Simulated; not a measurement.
CH₃NO₂ and related structures: several calculations on one system

Part 1: Relaxation

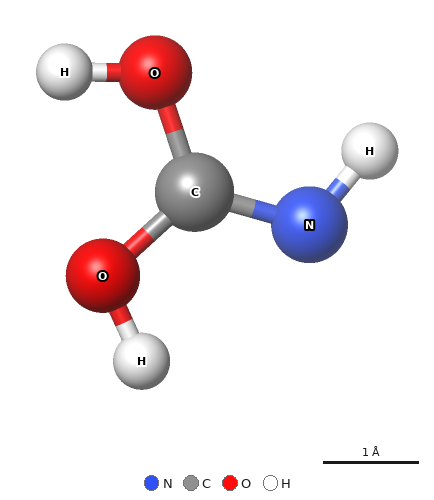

This is the input geometry for a relaxation of CH3NO2. Style: ball-and-stick. Shown at a tilt.

It is one of the separated products of a reaction.

All numbers below come from RKS PBE0-D4/def2-TZVP.

Input
```yaml
crystal:
  periodic: [false, false, false]
  atoms:
    - {symbol: N, position_ang: [0.341166, -0.928506, -0.309009]}
    - {symbol: C, position_ang: [-0.013382, 0.282436, -0.475447]}
    - {symbol: O, position_ang: [-0.020112, 0.897505, -1.650709]}
    - {symbol: O, position_ang: [-0.412203, 1.046827, 0.521198]}
    - {symbol: H, position_ang: [-0.372084, 0.502705, 1.346348]}
    - {symbol: H, position_ang: [0.623571, -1.397488, -1.157467]}
    - {symbol: H, position_ang: [-0.325568, 1.804165, -1.522618]}
basis:
  gaussian: {orbitals: def2-TZVP}
hamiltonian: {xc: pbe0, dispersion: d4}
relax: {f_tol: 0.005, max_steps: 200}
```

Command:
```bash
dft run in.yaml --threads 4 --pin off --events-out ev --progress --plain --max-ram 9574MiB
```

### Predict the outcome.

Over 5 geometry steps the energy falls by 5.48 kJ/mol. The largest force component goes from 2.3 to 0.00042 eV/Å. The atom that moves furthest after the best rigid fit is C2 (0.031 Å). By element the largest moves are C 0.031 Å, H 0.027 Å, N 0.019 Å, O 0.007 Å. Among the contacts that change: C2–O4 1.318 → 1.343 Å, O4–H5 0.989 → 0.965 Å, N1–C2 1.273 → 1.256 Å, C2–O3 1.326 → 1.338 Å. Bond angles that change, for instance: C2–N1–H6 114.2° → 111.3°, N1–C2–O3 123.9° → 126.6°, O3–C2–O4 113.6° → 111.1°. Cost: 8 s on 4 threads of Arm Neoverse V1, on a shared host.

Step by step:

```csv
step,"E − E(0), kJ/mol","largest force component, eV/Å"
0,0.00,2.3133
1,-4.33,1.0111
2,-5.45,0.0692
3,-5.48,0.0351
4,-5.48,0.0085
5,-5.48,0.0004
```

Final geometry:

```xyz
7

N     0.3419   -0.9390   -0.2931
C    -0.0034    0.2542   -0.4821
O    -0.0219    0.9040   -1.6517
O    -0.4129    1.0499    0.5196
H    -0.3729    0.5169    1.3230
H     0.6197   -1.3838   -1.1605
H    -0.3292    1.8056   -1.5029
```

Part 2: Relaxation

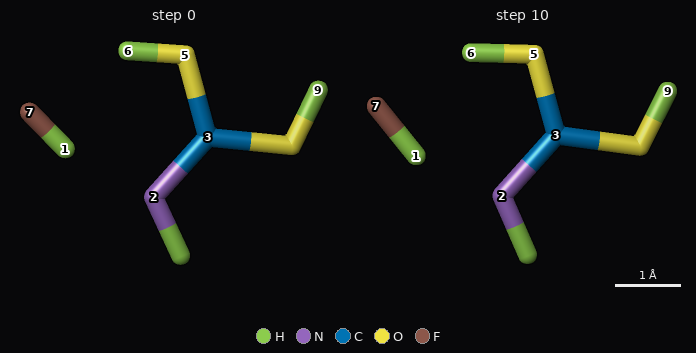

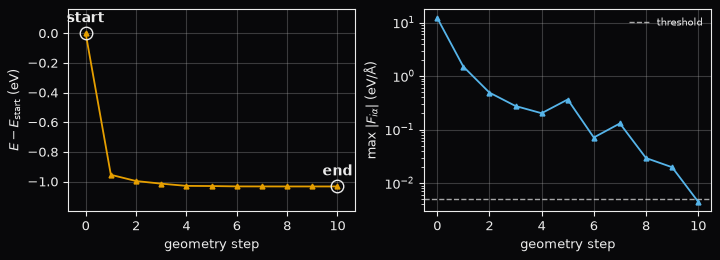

First and last geometry of a relaxation of CH₄FNO₂ (started from a transition state, displaced along its imaginary mode), with the history of the run. A stick model, seen face on.

Level of theory: RKS PBE0-D4/def2-TZVP.

Input file:
```yaml
crystal:
  periodic: [false, false, false]
  atoms:
    - {symbol: H, position_ang: [0.167907, -1.163741, 1.244951]}
    - {symbol: N, position_ang: [0.349843, -0.946089, -0.315211]}
    - {symbol: C, position_ang: [-0.000934, 0.251036, -0.483211]}
    - {symbol: O, position_ang: [-0.024394, 0.903812, -1.640854]}
    - {symbol: O, position_ang: [-0.406898, 1.032368, 0.530699]}
    - {symbol: H, position_ang: [-0.383475, 0.562465, 1.307568]}
    - {symbol: F, position_ang: [0.004373, -1.049164, 2.031802]}
    - {symbol: H, position_ang: [0.626661, -1.396792, -1.179576]}
    - {symbol: H, position_ang: [-0.333083, 1.806105, -1.496368]}
basis:
  gaussian: {orbitals: def2-TZVP}
hamiltonian: {xc: pbe0, dispersion: d4}
relax: {f_tol: 0.005, max_steps: 200}
```

Run as
```bash
dft run in.yaml --threads 4 --pin off --events-out ev --progress --plain --max-ram 9574MiB
```

Q: What do the curves and the structures tell?

A: It converged. Over 10 geometry steps the energy falls by 1.033 eV. The largest force component goes from 12 to 0.0045 eV/Å. H1 moves most after the best rigid fit: 0.12 Å. Largest moves by element: H 0.12 Å, F 0.09 Å, C 0.03 Å, N 0.02 Å, O 0.02 Å. Among the contacts that change: H1–F7 0.812 → 1.007 Å, H1–N2 1.586 → 1.491 Å, O5–H6 0.908 → 0.989 Å, C3–O5 1.343 → 1.318 Å. Bond angles that change, for instance: C3–O5–H6 109.7° → 107.4°, N2–C3–O4 126.0° → 123.9°, O4–C3–O5 111.5° → 113.6°. The run took 23 s on 4 threads of Arm Neoverse V1 (shared host).

```tsv
step	E − E(0), eV	largest force component, eV/Å
0	0.0000	12.2006
1	-0.9541	1.5036
2	-0.9962	0.4911
3	-1.0139	0.2757
4	-1.0289	0.2021
5	-1.0300	0.3647
6	-1.0324	0.0710
7	-1.0326	0.1302
8	-1.0328	0.0294
9	-1.0328	0.0198
10	-1.0328	0.0045
```

Part 3: Reaction

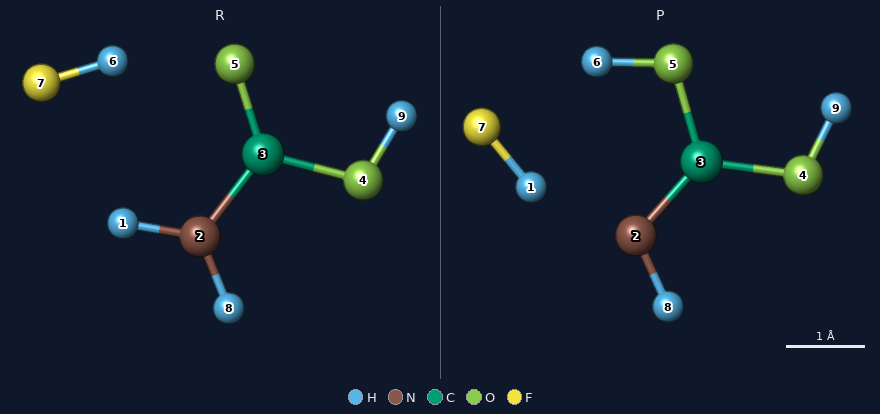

Reactant (R) and product (P) of one elementary step of CH4FNO2. A ball-and-stick model, seen face on.

Stationary points at PBE0-D4/def2-TZVP, single-point energies with CCSD(T)/CBS, BHLYP-D4, SPW92 (LDA) (def2-TZVPP where no basis is named). The energies are electronic, without zero-point or thermal terms, and both ends are the minima reached downhill from the saddle, with any fragments still in contact. CCSD(T)/CBS stands for a frozen-core estimate: MP2 correlation extrapolated from def2-TZVPP and def2-QZVPP, CCSD(T) minus MP2 from the smaller set.

R:
```xyz
9

H     0.3359   -1.3453    0.5502
N     0.3423   -0.9075   -0.3585
C    -0.0458    0.3668   -0.4391
O     0.0008    0.8484   -1.6856
O    -0.4120    1.0532    0.5065
H    -0.3463    0.1822    1.8197
F    -0.2095   -0.5554    2.4201
H     0.6303   -1.4079   -1.1781
H    -0.2957    1.7656   -1.6354
```

P:
```xyz
9

H     0.2022   -1.2208    1.1457
N     0.3413   -0.9282   -0.3099
C    -0.0136    0.2828   -0.4752
O    -0.0208    0.8989   -1.6499
O    -0.4123    1.0463    0.5222
H    -0.3718    0.5015    1.3469
F    -0.0221   -0.9896    2.0998
H     0.6235   -1.3964   -1.1589
H    -0.3264    1.8054   -1.5210
```

Q: What is the transition state like, and how high is the barrier?

A: From R over the saddle to P, bonds form: H1–F7 (2.10 → 1.16 → 1.01 Å), O5–H6 (1.58 → 1.04 → 0.99 Å). Bonds break: H1–N2 (1.01 → 1.25 → 1.49 Å), H6–F7 (0.96 → 1.44 → 1.71 Å). The saddle has one imaginary mode, 743i cm⁻¹. With CCSD(T)/CBS the barrier is 18.4 kcal/mol from R and 3.1 kcal/mol from P, and P lies 15.3 kcal/mol above R.

```csv
level,barrier from R (kcal/mol),barrier from P (kcal/mol),P less R (kcal/mol)
CCSD(T)/CBS,18.4,3.1,15.3
BHLYP-D4,20.3,3.4,16.9
SPW92 (LDA),7.9,−3.0,10.9
```

Against CCSD(T)/CBS, BHLYP-D4 comes closest on the barrier from R (+1.9 kcal/mol) and SPW92 (LDA) misses most (−10.5 kcal/mol).

Saddle geometry:

```xyz
9

H     0.2159   -1.1650    0.9488
N     0.3355   -0.9277   -0.2741
C    -0.0235    0.2963   -0.4389
O    -0.0198    0.8820   -1.6228
O    -0.4113    1.0235    0.5615
H    -0.3456    0.3967    1.3898
F    -0.0541   -0.8554    2.0356
H     0.6268   -1.4423   -1.0888
H    -0.3238    1.7919   -1.5113
```

The saddle point in the same view, with dashed sticks for the bonds that form or break:

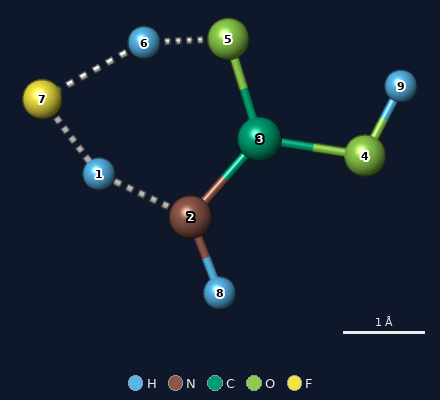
